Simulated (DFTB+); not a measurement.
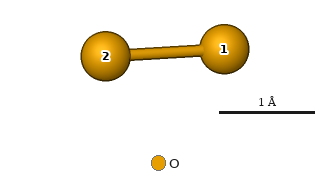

*The structure as given in the input (ball-and-stick view, seen at a tilt; atoms are numbered from 1 in the order of the input).*

## Geometry relaxation of O₂ (charge −1)

System: O₂ (superoxide), charge −1, multiplicity 2, SMILES [O][O-].
Method: GFN2-xTB, R-SCC, dispersion built in (DFTB+ 25.1).

The geometry comes from this level: GFN2-xTB.

The input (dftb_in.hsd):
```
Geometry = GenFormat {
  <<< "start.gen"
}

Driver = GeometryOptimisation {
  Optimiser = FIRE {}
  MaxSteps = 100
  Convergence = {
    GradElem = 0.001
  }
  AppendGeometries = Yes
}

Hamiltonian = xTB {
  Method = "GFN2-xTB"
  Charge = -1
  Filling = Fermi {
    Temperature [K] = 300
  }
  SpinPolarisation = Colinear {
    UnpairedElectrons = 1
  }
  SpinConstants = {
    ShellResolvedSpin = No
    O = 0.0
  }
}

Analysis = {
  PrintForces = Yes
}

Options = {
  WriteResultsTag = Yes
}

ParserOptions = {
  ParserVersion = 14
}
```

File start.gen:
```
2 C
O
   1  1      0.000000      0.000000      0.000000
   2  1      0.000000      0.000000      1.341480
```

Run as:
```bash
dftb+ > run.log
```

What the program printed:
```
|  DFTB+ development version (commit: a23bfb2)

Reading input file 'dftb_in.hsd'
Parser version: 14

--------------------------------------------------------------------------------

Processed input in HSD format written to 'dftb_pin.hsd'

Starting initialization...
--------------------------------------------------------------------------------
WARNING!
-> Dipole printed for a charged system : origin dependent quantity
OpenMP threads:              1
Chosen random seed:          696038241
Current stacksize:           unlimited
Mode:                        Geometry optimisation relaxation
Self consistent charges:     Yes
SCC-tolerance:                 0.100000E-04
Max. scc iterations:                    100
Shell resolved Hubbard:      Yes
Spin polarisation:           Yes
Nr. of up electrons:             7.000000
Nr. of down electrons:           6.000000
Periodic boundaries:         No
Electronic solver:           Relatively robust
Mixer:                       Broyden mixer
Mixing parameter:                  0.200000
Nr. of chrg. vec. in memory:            100
Max. SCC-cycles:                        100
Max. nr. of geometry steps:             100
tblite library version:      0.3.0
-> parametrization:          GFN2-xTB
-> repulsion:                Yes
-> dispersion:               Yes
-> halogen bonding:          No
-> electrostatics:           Yes
   -> isotropic:             Yes
   -> anisotropic:           Yes
   -> third-order:           Yes
Electronic temperature:              0.950045E-03 H      0.258520E-01 eV
Initial charges:             Set automatically (system chrg:  -0.100E+01)
Included shells:             O:  s, p
Spin coupling constants:     O   1(s)-1(s):   0.000000E+00
                             O   1(s)-2(p):   0.000000E+00
                             O   2(p)-1(s):   0.000000E+00
                             O   2(p)-2(p):   0.000000E+00
Extra options:
                             Mulliken analysis
                             Force calculation
Force type                   original

--------------------------------------------------------------------------------

***  Geometry step: 0

 iSCC Total electronic   Diff electronic      SCC error
    1   -0.81460840E+01    0.00000000E+00    0.25606639E+00
    2   -0.81681897E+01   -0.81460840E+01    0.30052053E-02
    3   -0.81681904E+01   -0.22105686E-01    0.24179233E-02
    4   -0.81681936E+01   -0.74888151E-06    0.27388874E-07

Total Energy:                       -8.1663898601 H         -222.2188 eV
Extrapolated to 0K:                 -8.1670483809 H         -222.2367 eV
Total Mermin free energy:           -8.1677069016 H         -222.2546 eV
Force related energy:               -8.1677069016 H         -222.2546 eV

total energy  -8.1677069E+00 H       energy change -8.1677069E+00 H
gradient norm  1.8862988E-04 H/a0    max. gradient  1.3338146E-04 H/a0
step length    0.0000000E+00 a0      max. step      0.0000000E+00 a0

Geometry converged

--------------------------------------------------------------------------------
--------------------------------------------------------------------------------
--------------------------------------------------------------------------------
Missing                                +       0.00 (100.0%)       0.01 (100.0%)
Total                                  =       0.00 (100.0%)       0.01 (100.0%)
--------------------------------------------------------------------------------
```

File detailed.out:
```
Fermi distribution function

Geometry optimization step: 0

********************************************************************************
 iSCC Total electronic   Diff electronic      SCC error
    4   -0.81681936E+01   -0.74888151E-06    0.27388874E-07
********************************************************************************

 Total charge:    -1.00000000

 Atomic gross charges (e)
 Atom           Charge
    1      -0.50000000
    2      -0.50000000

Nr. of electrons (up):      7.00000000
Atom populations (up)
 Atom       Population
    1       3.50000000
    2       3.50000000

l-shell populations (up)
 Atom Sh.   l       Population
    1   1   0       0.93348431
    1   2   1       2.56651569
    2   1   0       0.93348431
    2   2   1       2.56651569

Orbital populations (up)
 Atom Sh.   l   m       Population  Label
    1   1   0   0       0.93348431  s
    1   2   1  -1       1.00000000  p_y
    1   2   1   0       0.56651569  p_z
    1   2   1   1       1.00000000  p_x
    2   1   0   0       0.93348431  s
    2   2   1  -1       1.00000000  p_y
    2   2   1   0       0.56651569  p_z
    2   2   1   1       1.00000000  p_x

Nr. of electrons (down):      6.00000000
Atom populations (down)
 Atom       Population
    1       3.00000000
    2       3.00000000

l-shell populations (down)
 Atom Sh.   l       Population
    1   1   0       0.93348431
    1   2   1       2.06651569
    2   1   0       0.93348431
    2   2   1       2.06651569

Orbital populations (down)
 Atom Sh.   l   m       Population  Label
    1   1   0   0       0.93348431  s
    1   2   1  -1       0.75000000  p_y
    1   2   1   0       0.56651569  p_z
    1   2   1   1       0.75000000  p_x
    2   1   0   0       0.93348431  s
    2   2   1  -1       0.75000000  p_y
    2   2   1   0       0.56651569  p_z
    2   2   1   1       0.75000000  p_x

Spin  up
Fermi level:                         0.1008225234 H            2.7435 eV
Band energy:                        -1.5994065913 H          -43.5221 eV
TS:                                  0.0000000000 H            0.0000 eV
Band free energy (E-TS):            -1.5994065913 H          -43.5221 eV
Extrapolated E(0K):                 -1.5994065913 H          -43.5221 eV
Input / Output electrons (up):      7.0000000000      7.0000000000

Spin  down
Fermi level:                        -0.0803915054 H           -2.1876 eV
Band energy:                        -1.5190150859 H          -41.3345 eV
TS:                                  0.0013170415 H            0.0358 eV
Band free energy (E-TS):            -1.5203321273 H          -41.3703 eV
Extrapolated E(0K):                 -1.5196736066 H          -41.3524 eV
Input / Output electrons (down):      6.0000000000      6.0000000000

Energy H0:                          -8.3643472592 H         -227.6055 eV
Energy SCC:                          0.1961536229 H            5.3376 eV
Energy SPIN:                         0.0000000000 H            0.0000 eV
Total Electronic energy:            -8.1681936363 H         -222.2679 eV
Repulsive energy:                    0.0021098141 H            0.0574 eV
Total energy:                       -8.1663898601 H         -222.2188 eV
Extrapolated to 0:                  -8.1670483809 H         -222.2367 eV
Total Mermin free energy:           -8.1677069016 H         -222.2546 eV
Force related energy:               -8.1677069016 H         -222.2546 eV

Non-constrained calculation

SCC converged

Full geometry written in geo_end.{xyz|gen}

Total Forces
    1      0.000000000000      0.000000000000      0.000133381464
    2     -0.000000000000     -0.000000000000     -0.000133381464

Maximal derivative component:        0.133381E-03 au

Warning: dipole moment is not defined absolutely!
Dipole moment:    0.00000000    0.00000000   -1.26751481 au
Dipole moment:    0.00000000    0.00000000   -3.22170155 Debye

Geometry converged
```

Results in brief:

```tsv
quantity	value
outcome	converged
Mermin free energy	−8.167707 hartree
basis functions	8
largest force	0.007 eV/Å
hardware	1 thread of AMD EPYC (Zen 3), 24 GiB of memory available, shared host
peak memory	0.069 GiB
```

Notes:

Settings noted for this run: optimiser. Further notes kept with the run: no spin polarisation.

The DFTB+ run behind this (2 atoms in its input) needed 0.06 s of wall time on one thread of AMD EPYC 7B13 (Zen 3). The machine was shared, so the time is rough.
